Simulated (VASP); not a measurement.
# A vacancy on the Ca site in Ca, part 3 of 3

Wanted: what a vacancy on the Ca site costs in Ca and how the lattice relaxes round it.

VASP 6.6.1; PBEsol; plane waves and PAW (Ca_pv).

So far. Step 3 (Relax the host again, on a new basis): The start already met the threshold, so nothing moved. Step 4 (The perfect supercell): The host is treated as a metal, as its relaxation found a gap under 0.3 eV or none, and only the neutral defect is run.

### Step 5. Relaxing the defect

System of this step: Ca. The cell holds 63 atoms: 63 Ca. Cell: a = 15.432 Å, b = 15.432 Å, c = 15.432 Å, α = 60.0°, β = 60.0°, γ = 60.0°. It derives from Ca. Nearest the centre at fractional (0.000, 0.000, 0.000): Ca28 at 3.86 Å, Ca19 at 3.86 Å, Ca52 at 3.86 Å, Ca1 at 3.86 Å, Ca13 at 3.86 Å, Ca16 at 3.86 Å, Ca4 at 3.86 Å, Ca3 at 3.86 Å.

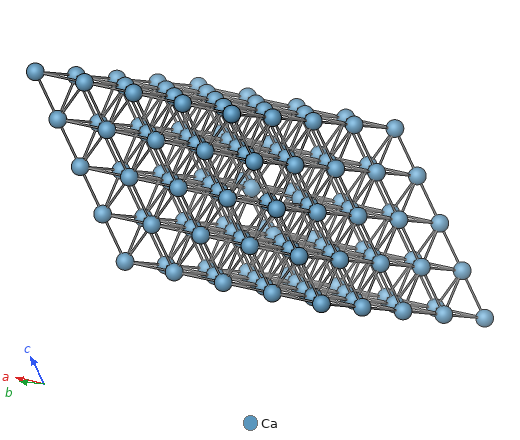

The cell of this step (calcium blue). Some periodic images of atoms are drawn too.

The host is treated as a metal, since its gap is under 0.3 eV or closed. The run keeps 48 symmetry operations, which cuts the number of k-points but bars distortions that break them. The atoms relax at the host's fixed cell.

Contents of INCAR:

```
SYSTEM = Ca
PREC = Normal
ENCUT = 300
EDIFF = 1E-05
NELM = 120
ISMEAR = 1
SIGMA = 0.2
LREAL = Auto
ALGO = Fast
GGA = PS
NBANDS = 296
LORBIT = 11
LWAVE = .FALSE.
LCHARG = .TRUE.
KPAR = 4
NCORE = 2
IBRION = 2
NSW = 50
ISIF = 2
EDIFFG = -0.03
POTIM = 0.4
MAXMIX = 40
ISYM = 2
```

Contents of POSCAR:

```
Ca
1.0
    0.0000000000     10.9121880600     10.9121880600
   10.9121880600      0.0000000000     10.9121880600
   10.9121880600     10.9121880600      0.0000000000
Ca
63
Direct
    0.0000000000      0.0000000000      0.2500000000
    0.0000000000      0.0000000000      0.5000000000
    0.0000000000      0.0000000000      0.7500000000
    0.0000000000      0.2500000000      0.0000000000
    0.0000000000      0.2500000000      0.2500000000
    0.0000000000      0.2500000000      0.5000000000
    0.0000000000      0.2500000000      0.7500000000
    0.0000000000      0.5000000000      0.0000000000
    0.0000000000      0.5000000000      0.2500000000
    0.0000000000      0.5000000000      0.5000000000
    0.0000000000      0.5000000000      0.7500000000
    0.0000000000      0.7500000000      0.0000000000
    0.0000000000      0.7500000000      0.2500000000
    0.0000000000      0.7500000000      0.5000000000
    0.0000000000      0.7500000000      0.7500000000
    0.2500000000      0.0000000000      0.0000000000
    0.2500000000      0.0000000000      0.2500000000
    0.2500000000      0.0000000000      0.5000000000
    0.2500000000      0.0000000000      0.7500000000
    0.2500000000      0.2500000000      0.0000000000
    0.2500000000      0.2500000000      0.2500000000
    0.2500000000      0.2500000000      0.5000000000
    0.2500000000      0.2500000000      0.7500000000
    0.2500000000      0.5000000000      0.0000000000
    0.2500000000      0.5000000000      0.2500000000
    0.2500000000      0.5000000000      0.5000000000
    0.2500000000      0.5000000000      0.7500000000
    0.2500000000      0.7500000000      0.0000000000
    0.2500000000      0.7500000000      0.2500000000
    0.2500000000      0.7500000000      0.5000000000
    0.2500000000      0.7500000000      0.7500000000
    0.5000000000      0.0000000000      0.0000000000
    0.5000000000      0.0000000000      0.2500000000
    0.5000000000      0.0000000000      0.5000000000
    0.5000000000      0.0000000000      0.7500000000
    0.5000000000      0.2500000000      0.0000000000
    0.5000000000      0.2500000000      0.2500000000
    0.5000000000      0.2500000000      0.5000000000
    0.5000000000      0.2500000000      0.7500000000
    0.5000000000      0.5000000000      0.0000000000
    0.5000000000      0.5000000000      0.2500000000
    0.5000000000      0.5000000000      0.5000000000
    0.5000000000      0.5000000000      0.7500000000
    0.5000000000      0.7500000000      0.0000000000
    0.5000000000      0.7500000000      0.2500000000
    0.5000000000      0.7500000000      0.5000000000
    0.5000000000      0.7500000000      0.7500000000
    0.7500000000      0.0000000000      0.0000000000
    0.7500000000      0.0000000000      0.2500000000
    0.7500000000      0.0000000000      0.5000000000
    0.7500000000      0.0000000000      0.7500000000
    0.7500000000      0.2500000000      0.0000000000
    0.7500000000      0.2500000000      0.2500000000
    0.7500000000      0.2500000000      0.5000000000
    0.7500000000      0.2500000000      0.7500000000
    0.7500000000      0.5000000000      0.0000000000
    0.7500000000      0.5000000000      0.2500000000
    0.7500000000      0.5000000000      0.5000000000
    0.7500000000      0.5000000000      0.7500000000
    0.7500000000      0.7500000000      0.0000000000
    0.7500000000      0.7500000000      0.2500000000
    0.7500000000      0.7500000000      0.5000000000
    0.7500000000      0.7500000000      0.7500000000
```

Contents of KPOINTS:

```
Automatic mesh
0
Gamma
3 3 3
0 0 0
```

PAW data sets: Ca_pv (PBE family, release 64).

Started as:

```console
$ mpirun -np 8 vasp_std
```

Log:

```text
[banner, memory and clock lines left out]
running    8 mpi-ranks, on    1 nodes
 distrk:  each k-point on    2 cores,    4 groups
 distr:  one band on    2 cores,    1 groups

 POSCAR found type information on POSCAR Ca
 POSCAR found :  1 types and      63 ions
 [... a notice as in an earlier step ...]

 LDA part: xc-table for (Slater+PW92), standard interpolation
 POSCAR, INCAR and KPOINTS ok, starting setup
 FFT: planning ... GRIDC
 FFT: planning ... GRID_SOFT
 FFT: planning ... GRID
 WAVECAR not read
 entering main loop
       N       E                     dE             d eps       ncg     rms          rms(c)
DAV:   1     0.509354464990E+04    0.50935E+04   -0.14114E+05  2504   0.178E+03
DAV:   2     0.933825122562E+03   -0.41597E+04   -0.41390E+04  2368   0.515E+02
DAV:   3    -0.102008495743E+02   -0.94403E+03   -0.92845E+03  2624   0.231E+02
DAV:   4    -0.120810901669E+03   -0.11061E+03   -0.10447E+03  3024   0.797E+01
DAV:   5    -0.131853562757E+03   -0.11043E+02   -0.10405E+02  3656   0.225E+01    0.575E+00
RMM:   6    -0.131994098768E+03   -0.14054E+00   -0.65625E+00  2856   0.481E+00    0.329E+00
RMM:   7    -0.132267818395E+03   -0.27372E+00   -0.26264E+00  3564   0.251E+00    0.188E+00
RMM:   8    -0.132397911395E+03   -0.13009E+00   -0.87400E-01  3281   0.141E+00    0.744E-01
RMM:   9    -0.132435815485E+03   -0.37904E-01   -0.33927E-01  3733   0.766E-01    0.248E-01
RMM:  10    -0.132449534605E+03   -0.13719E-01   -0.15161E-01  3761   0.311E-01    0.103E-01
RMM:  11    -0.132454793773E+03   -0.52592E-02   -0.62613E-02  3649   0.179E-01    0.397E-02
RMM:  12    -0.132458235306E+03   -0.34415E-02   -0.35179E-02  3724   0.109E-01    0.222E-02
RMM:  13    -0.132459639300E+03   -0.14040E-02   -0.14381E-02  3720   0.630E-02    0.104E-02
RMM:  14    -0.132460414626E+03   -0.77533E-03   -0.76424E-03  2458   0.348E-02    0.762E-03
RMM:  15    -0.132460672889E+03   -0.25826E-03   -0.26089E-03  2265   0.296E-02    0.344E-03
RMM:  16    -0.132460794065E+03   -0.12118E-03   -0.12389E-03  2199   0.184E-02    0.173E-03
RMM:  17    -0.132460792405E+03    0.16603E-05   -0.23118E-05  1860   0.146E-02
   1 F= -.13246079E+03 E0= -.13237385E+03  d E =-.132461E+03
 curvature:   0.00 expect dE= 0.000E+00 dE for cont linesearch  0.000E+00
 trial: gam= 0.00000 g(F)=  0.156E-02 g(S)=  0.000E+00 ort = 0.000E+00 (trialstep = 0.100E+01)
 search vector abs. value=  0.156E-02
 bond charge predicted
       N       E                     dE             d eps       ncg     rms          rms(c)
DAV:   1    -0.132461257064E+03   -0.46300E-03   -0.87573E-02  3504   0.109E+00    0.553E-02
RMM:   2    -0.132461545165E+03   -0.28810E-03   -0.33828E-03  2852   0.182E-01    0.237E-02
RMM:   3    -0.132461712669E+03   -0.16750E-03   -0.16094E-03  3630   0.894E-02    0.138E-02
WARNING in EDDRMM: call to ZHEGV failed, returncode =   6  3    234
RMM:   4    -0.132461731577E+03   -0.18908E-04   -0.18564E-04  3191   0.301E-02    0.192E-02
RMM:   5    -0.132461728484E+03    0.30933E-05    0.40425E-05  1996   0.143E-02
   2 F= -.13246173E+03 E0= -.13237663E+03  d E =-.936079E-03
[...]
3 F= -.13246531E+03 E0= -.13238059E+03  d E =-.451265E-02
 curvature:  -2.59 expect dE=-0.134E-02 dE for cont linesearch -0.131E-02
 ZBRENT: increasing intervall
 opt :  10.0000  next Energy=  -132.468027 (dE=-0.723E-02)
 bond charge predicted
       N       E                     dE             d eps       ncg     rms          rms(c)
DAV:   1    -0.132450994323E+03    0.14306E-01   -0.32545E+00  3528   0.654E+00    0.321E-01
RMM:   2    -0.132462330066E+03   -0.11336E-01   -0.13212E-01  2987   0.108E+00    0.160E-01
RMM:   3    -0.132467835876E+03   -0.55058E-02   -0.50932E-02  3557   0.454E-01    0.422E-02
WARNING in EDDRMM: call to ZHEGV failed, returncode =   6  3    207
RMM:   4    -0.132468642551E+03   -0.80667E-03   -0.79538E-03  3773   0.163E-01    0.684E-02
RMM:   5    -0.132468810586E+03   -0.16804E-03   -0.17101E-03  3670   0.648E-02    0.840E-02
RMM:   6    -0.132468842097E+03   -0.31511E-04   -0.37545E-04  3268   0.325E-02    0.764E-02
RMM:   7    -0.132468843479E+03   -0.13813E-05   -0.11028E-04  2251   0.203E-02    0.401E-02
RMM:   8    -0.132468836486E+03    0.69921E-05   -0.80769E-05  2255   0.240E-02
   4 F= -.13246884E+03 E0= -.13238425E+03  d E =-.804408E-02
 curvature:  -5.37 expect dE=-0.406E-03 dE for cont linesearch -0.395E-04
 trial: gam=-0.02025 g(F)=  0.756E-04 g(S)=  0.000E+00 ort = 0.107E-03 (trialstep = 0.280E+01)
 search vector abs. value=  0.719E-04
 reached required accuracy - stopping structural energy minimisation
```

Wall time 9.6 min (8 MPI ranks of AMD EPYC 7R43, shared host); peak memory 6.4 GiB.

OUTCAR, selected parts (step 5):

```text
   k-points           NKPTS =      4   k-points in BZ     NKDIM =      4   number of bands    NBANDS=    296

   NELECT =     504.0000    total number of electrons

 E-fermi :   2.2253

 k-point     1 :       0.0000    0.0000    0.0000
  band No.  band energies     occupation
    ...
    247       1.9071      2.04698
    248       2.0816      1.93219
    249       2.1211      1.76271
    250       2.1211      1.76271
    251       2.1211      1.76261
    252       2.4017     -0.01636
    253       2.4063     -0.02455
    254       2.4063     -0.02455
    255       2.4063     -0.02455
    256       2.4619     -0.07035
    ...

  Total       -1.7542439     -1.7542439     -1.7542439      0.0000000      0.0000000      0.0000000
  in kB       -1.0815212     -1.0815212     -1.0815212      0.0000000      0.0000000      0.0000000
  external PRESSURE =      -1.0815212 kB  Pullay stress =       0.0000000 kB

 POSITION                                       TOTAL-FORCE (eV/Angst)
 -----------------------------------------------------------------------------------
     13.63593      2.72374     10.91219        -0.008052     -0.008052     -0.000000
      5.45609     16.36828     10.91219         0.000000      0.000000     -0.000000
      8.18845     19.10063     10.91219         0.008052      0.008052     -0.000000
      2.72374     10.91219     13.63593        -0.008052      0.000000     -0.008052
      5.44743      2.72391      2.72391         0.002482     -0.001665     -0.001665
      8.18828      5.46476      2.72391         0.001665     -0.002482     -0.001665
     10.91219      8.18845      2.72374         0.000000      0.008052     -0.008052
      5.45609     10.91219     16.36828         0.000000      0.000000     -0.000000
      8.18828      2.72391      5.46476         0.001665     -0.001665     -0.002482
     10.91219     16.36828     16.36828         0.000000      0.000000     -0.000000
     13.63609     19.10047     16.35962        -0.001665      0.001665      0.002482
     19.10063     10.91219      8.18845         0.008052      0.000000      0.008052
     10.91219     13.63593     19.10063         0.000000     -0.008052      0.008052
     13.63609     16.35962     19.10047        -0.001665      0.002482      0.001665
     16.37695     19.10047     19.10047        -0.002482      0.001665      0.001665
     10.91219      2.72374     13.63593         0.000000     -0.008052     -0.008052
      2.72391      5.44743      2.72391        -0.001665      0.002482     -0.001665
      5.46476      8.18828      2.72391        -0.002482      0.001665     -0.001665
     19.10063     10.91219     13.63593         0.008052      0.000000     -0.008052
      2.72391      2.72391      5.44743        -0.001665     -0.001665      0.002482
      5.45609      5.45609      5.45609         0.000000      0.000000     -0.000000
      8.18828      8.18828      5.44743         0.001665      0.001665      0.002482
     10.91219     10.91219      5.47831         0.000000      0.000000      0.003255
      5.46476      2.72391      8.18828        -0.002482     -0.001665      0.001665
[...]
-----------------------------------------------------------------------------------
    total drift:                                0.000000      0.000000      0.000000

  FREE ENERGIE OF THE ION-ELECTRON SYSTEM (eV)
  ---------------------------------------------------
  free  energy   TOTEN  =      -132.4688364865 eV

  energy  without entropy=     -132.2150897902  energy(sigma->0) =     -132.38425425

[... 7 parts as in an earlier step ...]

[... 8 further parts left out ...]
```

Step by step:

```csv
step,energy less that of the first step (eV),largest force (eV/Å)
1,0.0000,0.0576
2,-0.0009,0.0502
3,-0.0045,0.0335
4,-0.0080,0.0114
```

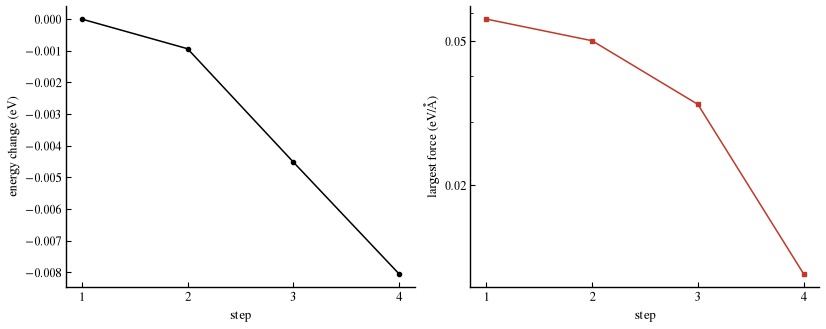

Energy and largest force along the relaxation.

The atoms that moved most (Å):

```csv
atom,dx,dy,dz,length
Ca29,0.000,0.022,0.000,0.022
Ca23,0.000,0.000,0.022,0.022
Ca53,0.022,0.000,0.000,0.022
Ca31,-0.022,0.000,0.000,0.022
Ca55,0.000,-0.022,0.000,0.022
Ca61,0.000,0.000,-0.022,0.022
Ca18,0.009,0.004,-0.004,0.010
Ca6,0.004,0.009,-0.004,0.010
```

Numbers from this step:

| Item | Value |
| --- | --- |
| electronic cycles | 36 |
| electrons | 504 |
| free energy (TOTEN) | -132.4688 eV |
| energy at zero smearing | -132.3843 eV |
| Fermi energy | 2.225 eV |

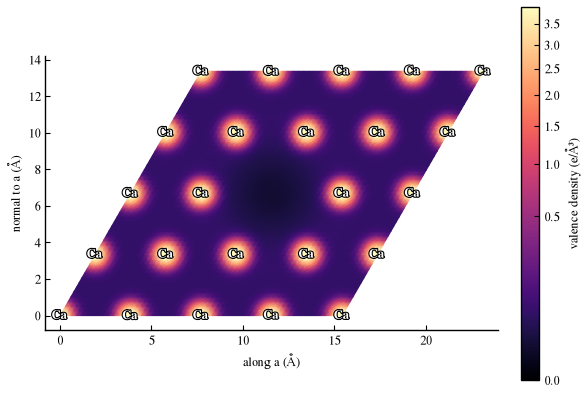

Valence density in the ac plane at fractional y = 0.000, through the centre, with atoms of Ca within 0.45 Å of it. It is the smooth field of the valence electrons, not physical close to the nuclei. The colour scale is stretched toward low values.

The run ended after 4 ionic steps, 0.008 eV below its first step, once the forces on the free atoms met EDIFFG = -0.03.

The 12 first neighbours (Ca) lie 3.86 Å from the site in the perfect crystal and 3.85 Å on average after the relaxation (-0.2 %).

### Step 6. Putting the energies together

This step: point defect, PBEsol; plane waves and PAW (VASP 6.6.1).

Derived from the runs above.

Numbers from this step:

```yaml
formation_energy_of_the_neutral_defect: 1.198 eV
```

Formation energy:

```
formation energy (eV)  largest move (Å)
                1.198           0.02222
```

The formation energy is the energy of the relaxed defect cell less that of the perfect cell, with each removed atom booked to its reference and each added atom taken from it.

References, in eV an atom: Ca -2.120 (the host). They were run at the supercell's cutoff and functional, without U, and count each element from its own phase.

### Step 7. Results

| Quantity | Value |
| --- | --- |
| formation energy at charge 0 | 1.198 eV |

In words: A vacancy on the Ca site costs 1.20 eV, with every exchanged atom at the energy of its element. The 12 first neighbours (Ca) lie 3.86 Å from the site in the perfect crystal and 3.85 Å on average after the relaxation (-0.2 %). With metallic smearing the value can move by tenths of an eV with the k mesh. The supercell of 64 atoms is small, so interactions between images remain.

[Lines on the potential files, build, host, timing and source positions are cut from VASP's logs without a mark.]

[Logs are printed without paths, hosts, clocks, repeated set-up lines and the standing remarks that a program may print on its own settings, such as how far it seeks lower states.]

[Hosts, paths, dates, database ids (printed as entryN), source tags and the programs' standing remarks are cut or masked in the printed files.]

[Runs that stopped without an error message from VASP are left out.]

[In band tables of VASP the shares of atoms and orbitals are scaled to a sum of 1 inside the atoms' spheres.]
